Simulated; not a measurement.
# Y₂CF₂ MXene bilayer: electron bands

Y₂CF₂ MXene bilayer, with a = 3.552 Å in the plane. These bands were calculated with the PBE functional and spin–orbit coupling (a plane-wave cutoff of 420 eV and 12 × 12 × 1 k-points). Zero is the top of the valence band.

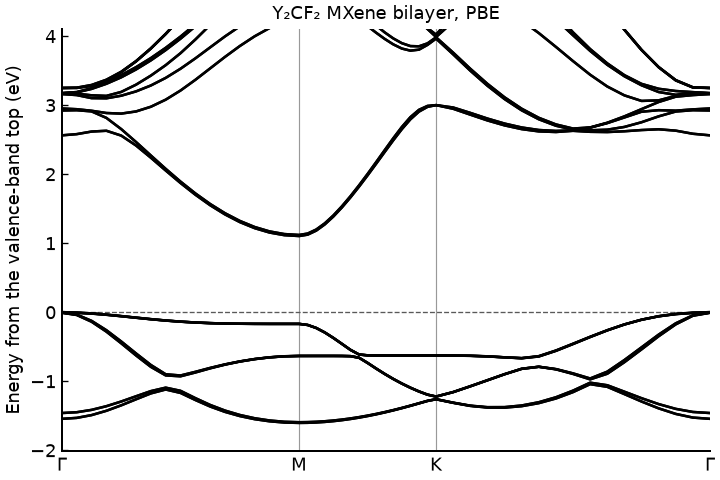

## Exercises

1. Where on the path is the highest filled state?
2. Where is the bottom of the conduction band?
3. Is the gap on this path direct, and how large is it?

## Answers

1. At Γ.
2. At M.
3. Indirect, 1.10 eV; the smallest vertical gap is 1.27 eV.

PBE as a rule gives too small a gap, so the measured one is probably larger.

Measured cost: 2.1 min on 4 threads of Intel Xeon Platinum 8375C at 2.90GHz (Ice Lake), shared host (SCF and bands, PBE, spin-orbit, Y2CF2, 10 atoms, k-mesh 12×12×1, cutoff 420 eV).
